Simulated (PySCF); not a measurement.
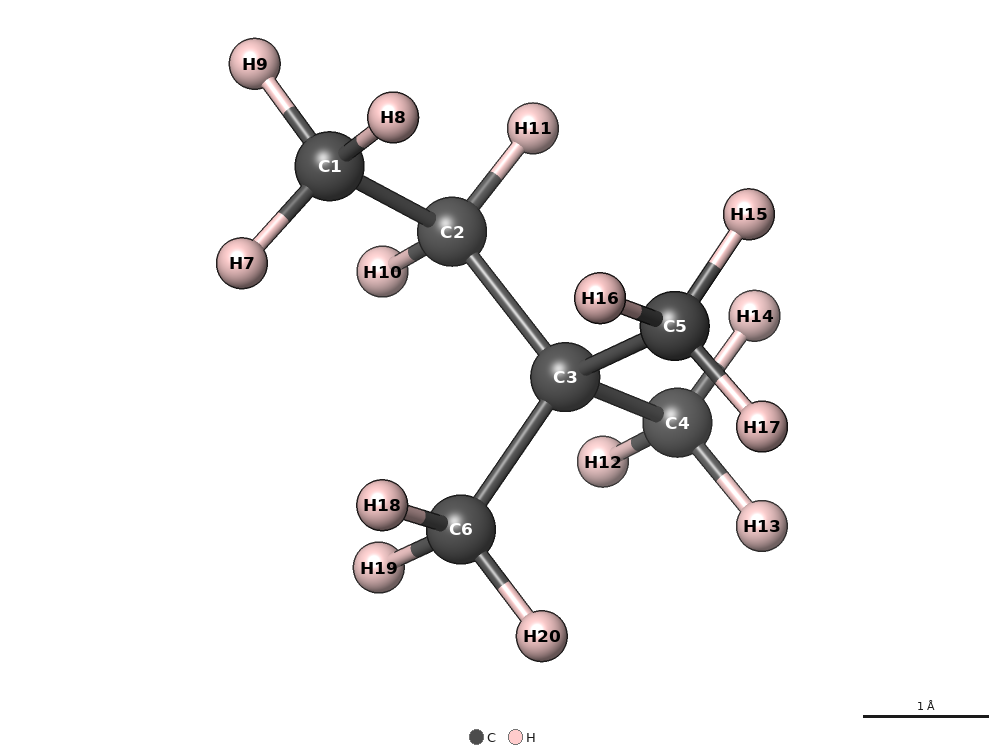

The atoms are numbered. The computed structure is the end point of a PBE0-D3(BJ)/def2-SVP optimisation. No frequency run is at hand to confirm it as a minimum.

How are the neighbours of atom 4 arranged?

C4 has 4 neighbours (C3 at 1.53, H12 at 1.10, H13 at 1.10, H14 at 1.10 Å); the arrangement is tetrahedral.

What is the geometry at C2?

C2 has 4 neighbours (C1 at 1.52, C3 at 1.54, H10 at 1.10, H11 at 1.10 Å); the arrangement is tetrahedral.

How are the neighbours of atom 1 arranged?

C1 has 4 neighbours (C2 at 1.52, H7 at 1.10, H8 at 1.10, H9 at 1.10 Å); the arrangement is tetrahedral.

What is the geometry at C3?

C3 has 4 neighbours (C2 at 1.54, C4 at 1.53, C5 at 1.53, C6 at 1.53 Å); the arrangement is tetrahedral.

What is the dihedral angle C1–C2–C3–C5?

61° in size, that is gauche.

Time and hardware: the PBE0-D3(BJ)/def2-SVP geometry optimisation behind this (20 atoms in its input) took 35 s (wall time) on one thread (processor not recorded).
